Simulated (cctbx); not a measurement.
# What bonding does to the structure factors of YSi₂

YSi₂, hexagonal, space group P6/mmm (No. 191), with a = 4.072 Å and c = 4.013 Å. Static structure factors of the conventional cell, from a density by PBE in GPAW (a 450 eV cutoff and 7 × 7 × 6 k-points), are set against those of free spherical atoms at the same places. The cell and the atoms were relaxed with PBE first. The right panel gives the relative changes of the structure factors for X-rays and for electrons, without the weakest reflections.

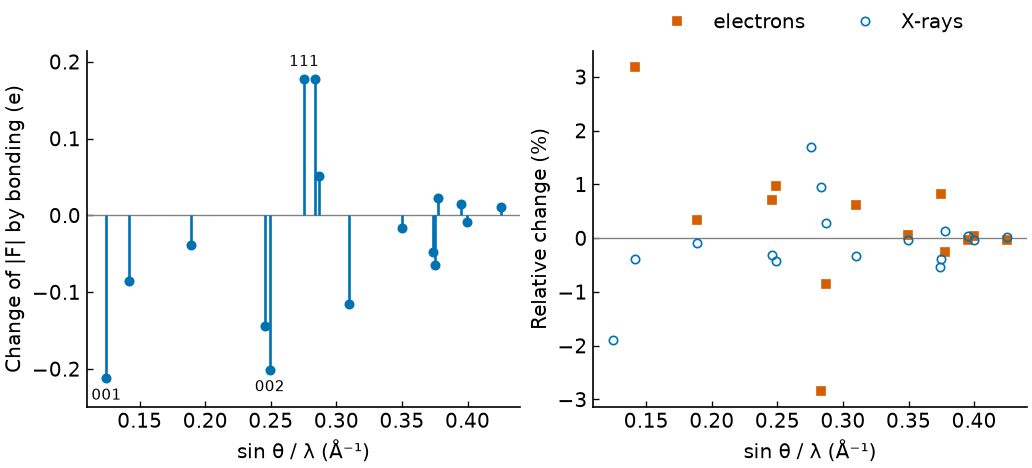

Among the reflections shown the largest change is on 001: |F| goes from 11.22 to 11.01 e, a change of −1.9 %. Electrons feel the nuclei and the electrons together, and at low angles the two nearly cancel, so the same change of density weighs more: for electrons the structure factor of 100 changes by 3.2 %, for X-rays by −0.4 %.

```
reflection  d (Å)  free atoms (e)  crystal (e)  change (e)
       001  4.013           11.22        11.01      −0.212
       100  3.527           22.30        22.21      −0.086
       101  2.649           41.04        41.00      −0.039
       110  2.036           46.53        46.39      −0.144
       002  2.006           46.27        46.07      −0.201
       111  1.816           10.42        10.60       0.177
       200  1.763           18.72        18.90       0.177
       102  1.744           18.64        18.69       0.051
```

The structure is taken as given: this run doesn't tell whether it is the form that the compound takes at room conditions.

Unless a measurement is named, the values are calculated.

Measured cost of this study's runs, whether or not they are used above (YSi2), on shared hosts:

| program | run | level | atoms | k-mesh | cutoff | hardware | wall time |
| --- | --- | --- | --- | --- | --- | --- | --- |
| GPAW | SCF and density | PBE | 3 | 6×7×7 | 450 eV | 4 MPI ranks of Arm Neoverse V2 | 4.3 s |
| cctbx | structure factors | – | – | – | – | 1 thread of Arm Neoverse V2 | 0.21 s |

Each time is that of one step. Some steps read the files of earlier runs, which need not all be listed here.
